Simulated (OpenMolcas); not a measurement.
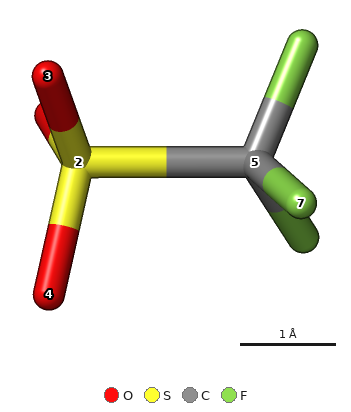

The structure as given in the input (stick view, seen at a tilt; atoms are numbered from 1 in the order of the input). Bond lengths as drawn: C–F 1.34 Å, C–S 1.85 Å and O–S 1.45 Å.

# Run report: CF₃O₃S (charge −1), excited-state calculation (part 1 of 4)

System: CF₃O₃S, charge −1.
Method: CASPT2/ANO-XS-VDZ, DKH2 (OpenMolcas 26.06).

The geometry comes from this level: PBE0-D4/def2-TZVPD.

### The program's output
```
--- Start Module: gateway ---

                                              &GATEWAY

                       available to each process: 1.9 GB of memory, 1 thread

++    Symmetry information:
      ---------------------

                    Character Table for C1

                             E
                    a        1  x, y, xy, Rz, z, xz, Ry, yz, Rx, I
--

++    Basis set information:
      ----------------------

      Basis set label: O.ANO-XS...3S2P.

      Electronic valence basis set:
      ------------------
      Associated Effective Charge   8.000000 au
      Associated Actual Charge      8.000000 au
      Nuclear Model: Finite nucleus - Gaussian distribution
        Gaussian exponent, Xi/bohr**(-2):  5.86314E+08

      Shell  nPrim  nBasis  Cartesian Spherical Contaminant
         s       8       3        X
         p       4       2        X

      Basis set label: S.ANO-XS...4S3P.

      Electronic valence basis set:
      ------------------
      Associated Effective Charge  16.000000 au
      Associated Actual Charge     16.000000 au
      Nuclear Model: Finite nucleus - Gaussian distribution
        Gaussian exponent, Xi/bohr**(-2):  4.04080E+08

      Shell  nPrim  nBasis  Cartesian Spherical Contaminant
         s      11       4        X
         p       7       3        X

      Basis set label: O.ANO-XS...3S2P.

      Electronic valence basis set:
      ------------------
      Associated Effective Charge   8.000000 au
      Associated Actual Charge      8.000000 au
      Nuclear Model: Finite nucleus - Gaussian distribution
        Gaussian exponent, Xi/bohr**(-2):  5.86314E+08

      Shell  nPrim  nBasis  Cartesian Spherical Contaminant
         s       8       3        X
         p       4       2        X

      Basis set label: C.ANO-XS...3S2P.

      Electronic valence basis set:
      ------------------
      Associated Effective Charge   6.000000 au
      Associated Actual Charge      6.000000 au
      Nuclear Model: Finite nucleus - Gaussian distribution
        Gaussian exponent, Xi/bohr**(-2):  6.80775E+08

      Shell  nPrim  nBasis  Cartesian Spherical Contaminant
         s       8       3        X
         p       4       2        X

      Basis set label: F.ANO-XS...3S2P.

      Electronic valence basis set:
      ------------------
      Associated Effective Charge   9.000000 au
      Associated Actual Charge      9.000000 au
      Nuclear Model: Finite nucleus - Gaussian distribution
        Gaussian exponent, Xi/bohr**(-2):  5.35469E+08

      Shell  nPrim  nBasis  Cartesian Spherical Contaminant
         s       8       3        X
         p       4       2        X
--

++    Molecular structure info:
      -------------------------

                    ************************************************
                    **** Cartesian Coordinates / bohr, angstrom ****
                    ************************************************

     Center  Label                x              y              z                     x              y              z
        1      O1              -0.854383      -3.389885       1.010248             -0.452120      -1.793850       0.534600
        2      S2               0.972264      -1.616132       0.014834              0.514500      -0.855220       0.007850
        3      O3               3.065344      -1.025743       1.671387              1.622110      -0.542800       0.884460
        4      O4               1.612220      -1.939407      -2.623299              0.853150      -1.026290      -1.388190
        5      C5              -0.833124       1.384867      -0.012718             -0.440870       0.732840      -0.006730
        6      F6              -1.614450       2.040111       2.307979             -0.854330       1.079580       1.221330
        7      F7               0.552613       3.314466      -0.896940              0.292430       1.753940      -0.474640
        8      F8              -2.900484       1.231780      -1.471492             -1.534870       0.651830      -0.778680

                    ***************************************
                    *    InterNuclear Distances / bohr    *
                    ***************************************

               1 O1            2 S2            3 O3            4 O4            5 C5            6 F6
    1 O1       0.000000
    2 S2       2.733805        0.000000
    3 O3       4.624990        2.733808        0.000000
    4 O4       4.625006        2.733825        4.625006        0.000000
    5 C5       4.883151        3.502310        4.883165        4.883199        0.000000
    6 F6       5.634418        5.031671        5.630735        7.110939        2.534847        0.000000
    7 F7       7.110930        5.031723        5.634495        5.630832        2.534850        4.073284
    8 F8       5.630751        5.031694        7.110921        5.634499        2.534844        4.073289

               7 F7            8 F8
    7 F7       0.000000
    8 F8       4.073275        0.000000

                    *******************************************
                    *    InterNuclear Distances / angstrom    *
                    *******************************************

               1 O1            2 S2            3 O3            4 O4            5 C5            6 F6
    1 O1       0.000000
    2 S2       1.446667        0.000000
    3 O3       2.447439        1.446669        0.000000
    4 O4       2.447448        1.446678        2.447448        0.000000
    5 C5       2.584052        1.853343        2.584059        2.584078        0.000000
    6 F6       2.981605        2.662645        2.979657        3.762947        1.341383        0.000000
    7 F7       3.762942        2.662673        2.981647        2.979708        1.341385        2.155489
    8 F8       2.979665        2.662658        3.762937        2.981649        1.341382        2.155492

               7 F7            8 F8
    7 F7       0.000000
    8 F8       2.155484        0.000000

                    **************************************
                    *    Valence Bond Angles / degree    *
                    **************************************
                          Atom centers                 Phi
                      1 O1       2 S2       3 O3       115.53
                      1 O1       2 S2       4 O4       115.53
                      3 O3       2 S2       4 O4       115.53
                      6 F6       5 C5       7 F7       106.92
                      6 F6       5 C5       8 F8       106.92
                      7 F7       5 C5       8 F8       106.92
--

            Nuclear Potential Energy            555.37002180 au

--- Stop Module: gateway /rc=_RC_ALL_IS_WELL_ ---

--- Start Module: seward ---

                                              &SEWARD

                       available to each process: 1.9 GB of memory, 1 thread

               SEWARD will generate:
                  Multipole Moment integrals up to order  2
                  Kinetic Energy integrals
                  Nuclear Attraction integrals (finite nuclei - Gaussian type)
                  One-Electron Hamiltonian integrals
                  Velocity integrals
                  Relativistic Douglas-Kroll-Hess integrals:
                    - Parametrization         : EXP
                    - DKH order of Hamiltonian: 2
                    - DKH order of Properties : 0
                         - multipole moment operators
                         - electric potential operators
                         - contact operators
                  Orbital angular momentum around (  0.0467  -0.0777   0.0007 )
                  Velocity quadrupole around (  0.0467  -0.0777   0.0007 )
                  RI decomposed two-electron repulsion integrals stored Cholesky style
                   - acCD auxiliary basis
                   - CD Threshold:   1.00E-04

                   Integrals are discarded if absolute value <: 1.00E-14
                   Integral cutoff threshold is set to       <: 1.00E-16

            Nuclear Potential Energy            555.37002180 au

      Basis set specifications :
      Symmetry species         a
      Basis functions           76

--- Stop Module: seward /rc=_RC_ALL_IS_WELL_ ---

--- Start Module: rasscf ---

                                              &RASSCF

                       available to each process: 1.9 GB of memory, 1 thread

      Header of the ONEINT file:
      --------------------------

      OrdInt status: non-squared

      Cartesian coordinates in angstrom:
      -----------------------------------------------------
      No.  Label        X            Y            Z
      -----------------------------------------------------
       1   O1        -0.45212000  -1.79385000   0.53460000
       2   S2         0.51450000  -0.85522000   0.00785000
       3   O3         1.62211000  -0.54280000   0.88446000
       4   O4         0.85315000  -1.02629000  -1.38819000
       5   C5        -0.44087000   0.73284000  -0.00673000
       6   F6        -0.85433000   1.07958000   1.22133000
       7   F7         0.29243000   1.75394000  -0.47464000
       8   F8        -1.53487000   0.65183000  -0.77868000
      -----------------------------------------------------
      Nuclear repulsion energy =  555.37002180

++    Wave function specifications:
      -----------------------------

      Number of closed shell electrons          70
      Number of electrons in active shells       4
      Max number of holes in RAS1 space          0
      Max nr of electrons in RAS3 space          0
      Number of inactive orbitals               35
      Number of active orbitals                  4
      Number of secondary orbitals              37
      Spin quantum number                      0.0
      State symmetry                             1
--

++    Orbital specifications:
      -----------------------

      Symmetry species                           1
                                                 a
      Frozen orbitals                            0
      Inactive orbitals                         35
      Active orbitals                            4
      RAS1 orbitals                              0
      RAS2 orbitals                              4
      RAS3 orbitals                              0
      Secondary orbitals                        37
      Deleted orbitals                           0
      Number of basis functions                 76
--

++    CI expansion specifications:
      ----------------------------

      Number of CSFs                            20
      Number of spin combinations               21
      Number of determinants                    36
      Number of root(s) required                 3
      Root chosen for geometry opt.              3
      CI roots used                              1     2     3
      weights                                0.333 0.333 0.333
      highest root included in the CI            3
      max. size of the explicit Hamiltonian     20
--

++    Optimization specifications:
      ----------------------------

      RASSCF algorithm: LK RI/DF
      Maximum number of macro iterations       200
      Maximum number of SX iterations          100
      Threshold for RASSCF energy            1.000E-08
      Threshold for max MO rotation          1.000E-01
      Threshold for max BLB element          1.000E-04
      Level shift parameter                  5.000E-01
      Make Quasi-Newton update
--

      The MO-coefficients are taken from the file:
      step2.RasOrb
      Title: RASSCF average (pseudo-natural) orbitals

      Total molecular charge   -1.00

      ************************************************************************************************************************
      *                                            Wave function control section                                             *
      ************************************************************************************************************************

                                         RASSCF iterations: Energy and convergence statistics
                                         ----------------------------------------------------

          iter iter root      energy       change     param      element    value   shift minimum  type update hh:mm:ss
 Nr of preliminary CI iterations:   1
        1   1    4    0  -959.06545051    0.00E+00   2.36E-05   38  42 1  1.01E-05   0.33   0.00    SX    NO    0:00:00
        2   1    4    0  -959.06545051   -1.45E-09  -1.66E-05   38  42 1  8.62E-06   0.33   0.00    SX    NO    0:00:00
        3   1    4    0  -959.06545051   -7.66E-10  -1.40E-05   38  42 1  7.28E-06   0.33   0.00    SX    NO    0:00:00
        4   1    4    0  -959.06545051   -4.93E-10  -1.19E-05   38  42 1  6.19E-06   0.33   0.00    SX    NO    0:00:00
      Convergence after  4 iterations
        5   1    4    0  -959.06545051   -3.47E-10  -1.19E-05   38  42 1  5.25E-06   0.33   0.00    SX    NO    0:00:00

      ************************************************************************************************************************
                                                      Wave function printout:
                       occupation of active orbitals, and spin coupling of open shells (u,d: Spin up or down)
      ************************************************************************************************************************

      Note: transformation to natural orbitals
      has been made, which may change the order of the CSFs.

      printout of CI-coefficients larger than  0.05 for root  1
      energy=    -959.274433
      conf/sym  1111     Coeff  Weight
             1  2200  -0.95422 0.91053
             3  2u0d   0.13645 0.01862
             4  u2d0   0.24969 0.06234
             8  2002   0.07472 0.00558

      printout of CI-coefficients larger than  0.05 for root  2
      energy=    -958.980190
      conf/sym  1111     Coeff  Weight
             2  2ud0   0.99478 0.98959
             7  20ud   0.09995 0.00999

      printout of CI-coefficients larger than  0.05 for root  3
      energy=    -958.941729
      conf/sym  1111     Coeff  Weight
             1  2200  -0.22770 0.05185
             3  2u0d   0.17178 0.02951
             4  u2d0  -0.95304 0.90829
            10  udud  -0.05294 0.00280
            15  uudd   0.06177 0.00382

      Natural orbitals and occupation numbers for root  1
      sym 1:   1.988624   1.979569   0.011285   0.020523

      Natural orbitals and occupation numbers for root  2
      sym 1:   1.999557   1.000022   1.000102   0.000319

      Natural orbitals and occupation numbers for root  3
      sym 1:   1.321905   1.959036   0.678154   0.040906

      ************************************************************************************************************************
      *                                                    Final results                                                     *
      ************************************************************************************************************************

++    Final optimization conditions:
      ------------------------------

      Average CI energy                            -959.06545051
      RASSCF energy for state  3                   -958.94172926
      Super-CI energy                                -0.00000000
      RASSCF energy change                           -0.00000000
      Max change in MO coefficients               1.631E-05
      Max non-diagonal density matrix element    -1.192E-05
      Maximum BLB matrix element                  5.252E-06
      (orbital pair  38,  42 in symmetry   1)
      Norm of electronic gradient            1.062E-01
--

      Final state energy(ies):
      ------------------------

::    RASSCF root number  1 Total energy:   -959.27443263
::    RASSCF root number  2 Total energy:   -958.98018964
::    RASSCF root number  3 Total energy:   -958.94172926
      Von Neumann Entropy (Root   1) =  0.13278

      Mulliken population analysis for root number:  1
      -----------------------------------------------

++    Molecular charges:
      ------------------

      Mulliken charges per centre
      ---------------------------

                O1      S2      O3      O4      C5      F6      F7      F8
      Total    8.8616 14.1351  8.8954  8.8616  5.1570  9.3654  9.3653  9.3587

      N-E     -0.8616  1.8649 -0.8954 -0.8616  0.8430 -0.3654 -0.3653 -0.3587

      Total electronic charge=   74.000000

      Total            charge=   -1.000000
--

      Expectation values of various properties for root number:  1
      -----------------------------------------------------------

++    Molecular properties:
      ---------------------

      Charge (e):
                      =   -1.0000
      Dipole Moment (debye):
      Origin of the operator (angstrom)=    0.0247   -0.0411    0.0004
                   X= -2.7228E+00               Y=  3.9447E+00               Z= -2.7378E-01           Total=  4.8010E+00
      Center of Charge (angstrom)
                     X=    0.59161005               Y=   -0.86236740               Z=    0.05737783
      Quadrupole Moment (debye*angstrom):
      Origin of the operator (angstrom)=    0.0247   -0.0411    0.0004
                  XX= -6.4354E+01              XY=  2.0396E-01              XZ=  3.0664E-02              YY= -6.4107E+01
                  YZ=  2.0779E-01              ZZ= -6.4176E+01
      In traceless form (debye*angstrom)
                  XX= -2.1275E-01              XY=  3.0595E-01              XZ=  4.5995E-02              YY=  1.5824E-01
                  YZ=  3.1168E-01              ZZ=  5.4508E-02
--

      LoProp population analysis for root number:  1
      -----------------------------------------------

++    LoProp analysis:
      ----------------

++    Static properties:
      ------------------

      LoProp Charges per center

                   O1       S2       O3       O4       C5       F6       F7       F8
      Nuclear      8.0000  16.0000   8.0000   8.0000   6.0000   9.0000   9.0000   9.0000
      Electronic  -8.9546 -13.8363  -8.9683  -8.9546  -5.2945  -9.3334  -9.3334  -9.3250
```

The OpenMolcas run behind this (8 atoms in its input) took 5.7 s of wall time on one thread of Intel Xeon 6975P-C (Granite Rapids). Command: `pymolcas step10.input > step10.log`. The host was shared with other jobs, which can slow a run.
